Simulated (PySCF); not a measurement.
## BH₂Br (charge +1): single-point calculation

BH₂Br, charge +1, multiplicity 2, computed with RPA/STO-3G, UHF (PySCF 2.14.0).

The geometry is that of the parent species in another charge or spin state. The geometry comes from this level: PBE0-D4/def2-TZVP.

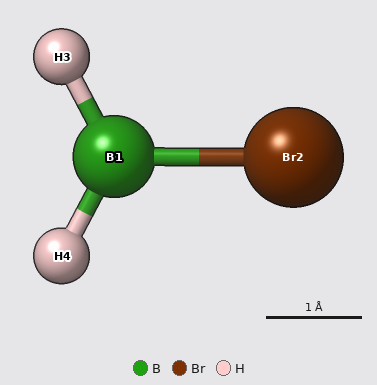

The structure (ball-and-stick view, seen on its broad side; atoms are numbered from 1 in the order of the input).

**Input (job.py)**
```python
from pyscf import gto, scf
from pyscf.gw.urpa import URPA

molecule = gto.M(
    atom=[
    ('B', (-0.153900, 0.025000, -0.096900)),
    ('Br', (1.470100, -0.363400, 0.790800)),
    ('H', (-1.111200, -0.617300, 0.191700)),
    ('H', (-0.149500, 0.895400, -0.905900)),
],
    verbose=4,
    max_memory=1860,
    basis='sto-3g',
    spin=1,
    charge=1,
)

mf = scf.UHF(molecule)
mf.conv_tol = 1e-10
mf.kernel()
if not mf.converged:
    mf = mf.newton().run(mf.mo_coeff, mf.mo_occ)

rpa = URPA(mf, frozen=10)
rpa.kernel()
e_exx = mf.e_tot
e_final = e_exx + rpa.e_corr
print('Final energy', e_final)
```

Hardware: 1 thread of Arm Neoverse V1, 24 GiB of memory available, shared host.

Launch command:
```bash
OMP_NUM_THREADS=1 python job.py
```

**The program's output**
```
PySCF version 2.14.0

[INPUT] num. atoms = 4
[INPUT] num. electrons = 41
[INPUT] charge = 1
[INPUT] spin (= nelec alpha-beta = 2S) = 1
[INPUT] symmetry False subgroup None
[INPUT] Mole.unit = angstrom
[INPUT] Symbol           X                Y                Z      unit          X                Y                Z       unit  Magmom
[INPUT]  1 B     -0.153900000000   0.025000000000  -0.096900000000 AA   -0.290828850571   0.047243153114  -0.183114461470 Bohr   0.0
[INPUT]  2 Br     1.470100000000  -0.363400000000   0.790800000000 AA    2.778086375723  -0.686726473667   1.494395419306 Bohr   0.0
[INPUT]  3 H     -1.111200000000  -0.617300000000   0.191700000000 AA   -2.099863669617  -1.166527936694   0.362260498079 Bohr   0.0
[INPUT]  4 H     -0.149500000000   0.895400000000  -0.905900000000 AA   -0.282514055622   1.692060771936  -1.711902896243 Bohr   0.0

nuclear repulsion = 67.5893265618627
number of shells = 13
number of NR pGTOs = 75
number of NR cGTOs = 25
basis = sto-3g
ecp = {}

******** <class 'pyscf.scf.uhf.UHF'> ********
method = UHF
initial guess = minao
damping factor = 0
level_shift factor = 0
DIIS = <class 'pyscf.scf.diis.CDIIS'>
diis_start_cycle = 1
diis_space = 8
diis_damp = 0
SCF conv_tol = 1e-10
SCF conv_tol_grad = None
SCF max_cycles = 50
direct_scf = True
direct_scf_tol = 1e-13
number electrons alpha = 21  beta = 20
Set gradient conv threshold to 1e-05
init E= -2566.39078531129
  alpha nocc = 21  HOMO = -0.425122157651477  LUMO = 0.0203555639797477
  beta  nocc = 20  HOMO = -0.584791930827535  LUMO = -0.425122157651477

WARN: HOMO -0.425122157651477 >= LUMO -0.425122157651477

cycle= 1 E= -2569.65670332263  delta_E= -3.27  |g|= 0.368  |ddm|= 1.45
  alpha nocc = 21  HOMO = -0.527035079099221  LUMO = -0.228592404050466
  beta  nocc = 20  HOMO = -0.556362239903282  LUMO = -0.378844896556048
  HOMO = -0.527035079099  LUMO = -0.378844896556  gap/eV = 4.03246
cycle= 2 E= -2569.80175621171  delta_E= -0.145  |g|= 0.315  |ddm|= 1.27
  alpha nocc = 21  HOMO = -0.659894945118624  LUMO = -0.105725845619112
  beta  nocc = 20  HOMO = -0.647457852694427  LUMO = -0.360765927911601
  HOMO = -0.647457852694  LUMO = -0.360765927912  gap/eV = 7.80128
cycle= 3 E= -2569.88522600248  delta_E= -0.0835  |g|= 0.0791  |ddm|= 0.448
  alpha nocc = 21  HOMO = -0.713456057668559  LUMO = -0.0802181774848493
  beta  nocc = 20  HOMO = -0.690515028001039  LUMO = -0.31025133735664
  HOMO = -0.690515028001  LUMO = -0.310251337357  gap/eV = 10.34750
cycle= 4 E= -2569.90525697374  delta_E= -0.02  |g|= 0.0496  |ddm|= 0.237
  alpha nocc = 21  HOMO = -0.723688510920834  LUMO = -0.068624382854987
  beta  nocc = 20  HOMO = -0.701901776004944  LUMO = -0.27805294843248
  HOMO = -0.701901776005  LUMO = -0.278052948432  gap/eV = 11.53351
cycle= 5 E= -2569.9162811874  delta_E= -0.011  |g|= 0.0107  |ddm|= 0.288
  alpha nocc = 21  HOMO = -0.722482418842984  LUMO = -0.0670707529746568
  beta  nocc = 20  HOMO = -0.704053567298844  LUMO = -0.286608982783935
  HOMO = -0.704053567299  LUMO = -0.286608982784  gap/eV = 11.35925
cycle= 6 E= -2569.91639190058  delta_E= -0.000111  |g|= 0.00797  |ddm|= 0.0303
  alpha nocc = 21  HOMO = -0.721041893524133  LUMO = -0.0639245328416878
  beta  nocc = 20  HOMO = -0.709418032886266  LUMO = -0.274694014825145
  HOMO = -0.709418032886  LUMO = -0.274694014825  gap/eV = 11.82944
cycle= 7 E= -2569.91650845294  delta_E= -0.000117  |g|= 0.0042  |ddm|= 0.0514
  alpha nocc = 21  HOMO = -0.721512274259622  LUMO = -0.0646319489379701
  beta  nocc = 20  HOMO = -0.706671493817695  LUMO = -0.28038759652765
  HOMO = -0.706671493818  LUMO = -0.280387596528  gap/eV = 11.59978
cycle= 8 E= -2569.91654875571  delta_E= -4.03e-05  |g|= 0.00113  |ddm|= 0.0222
  alpha nocc = 21  HOMO = -0.721315716558492  LUMO = -0.0642530365093775
  beta  nocc = 20  HOMO = -0.70721292079523  LUMO = -0.279266375714292
  HOMO = -0.707212920795  LUMO = -0.279266375714  gap/eV = 11.64502
cycle= 9 E= -2569.91655282127  delta_E= -4.07e-06  |g|= 0.000212  |ddm|= 0.00618
  alpha nocc = 21  HOMO = -0.721350110520357  LUMO = -0.0643382029367691
  beta  nocc = 20  HOMO = -0.707088197032033  LUMO = -0.279506767379215
  HOMO = -0.707088197032  LUMO = -0.279506767379  gap/eV = 11.63508
cycle= 10 E= -2569.91655290132  delta_E= -8e-08  |g|= 6.39e-05  |ddm|= 0.00105
  alpha nocc = 21  HOMO = -0.721341551296182  LUMO = -0.0643052584051467
  beta  nocc = 20  HOMO = -0.707123368428383  LUMO = -0.279445667065224
  HOMO = -0.707123368428  LUMO = -0.279445667065  gap/eV = 11.63770
cycle= 11 E= -2569.91655291064  delta_E= -9.32e-09  |g|= 1.04e-05  |ddm|= 0.000247
  alpha nocc = 21  HOMO = -0.721340949962235  LUMO = -0.0643036783067308
  beta  nocc = 20  HOMO = -0.70712620234232  LUMO = -0.279442117593542
  HOMO = -0.707126202342  LUMO = -0.279442117594  gap/eV = 11.63788
cycle= 12 E= -2569.91655291085  delta_E= -2.12e-10  |g|= 2.16e-06  |ddm|= 3.81e-05
  alpha nocc = 21  HOMO = -0.72134073429054  LUMO = -0.0643028984645186
  beta  nocc = 20  HOMO = -0.707126178141879  LUMO = -0.27944216914073
  HOMO = -0.707126178142  LUMO = -0.279442169141  gap/eV = 11.63787
cycle= 13 E= -2569.91655291086  delta_E= -1.14e-11  |g|= 1.71e-07  |ddm|= 9.61e-06
  alpha nocc = 21  HOMO = -0.721340723078095  LUMO = -0.0643029213851004
  beta  nocc = 20  HOMO = -0.707126226088267  LUMO = -0.279442192095169
  HOMO = -0.707126226088  LUMO = -0.279442192095  gap/eV = 11.63788
```

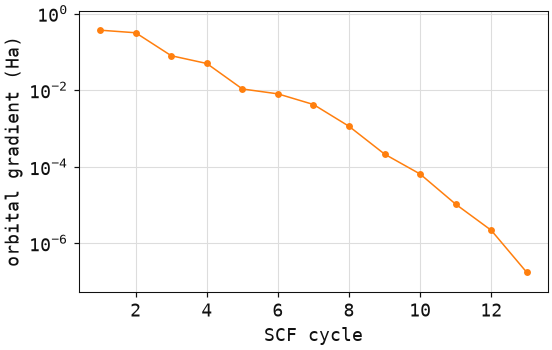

Convergence of the self-consistent field: orbital gradient against the SCF cycle. The residual falls at every step.

```
Extra cycle  E= -2569.91655291086  delta_E= 5e-12  |g|= 7.4e-08  |ddm|= 3.85e-07
converged SCF energy = -2569.91655291086  <S^2> = 0.75300733  2S+1 = 2.0030051

******** <class 'pyscf.gw.urpa.URPA'> ********
nocc = (np.int64(11), np.int64(10)), nmo = (15, 15)
frozen orbitals 10
mem_avail = 1735.03  mem_blk = 0.01  auxlen = 203

******** <class 'pyscf.df.df.DF'> ********
auxbasis = auxmol.basis = {'H': 'def2-svp-ri', 'Br': 'def2-svp-ri', 'B': 'def2-svp-ri'}
Lowest orbital energy difference: ( 6.6139e-01,  4.2768e-01)
E(URPA) = -2571.14012409247  E_corr = -0.0627233369437112  E_hf = -2571.07740075552
Final energy -2569.9792762478037
```

**Summary**

```tsv
quantity	value
outcome	converged
total energy	−2569.979276 hartree
SCF energy	−2569.916553 hartree
correlation energy	−0.062723 hartree
basis functions	25
⟨S²⟩	0.753
wall time	1 s
peak memory	0.12 GiB
```

**Remarks**

Also noted for this run: dipole of an ion depends on the origin; the logged alpha LUMO, the gap or both are in doubt.
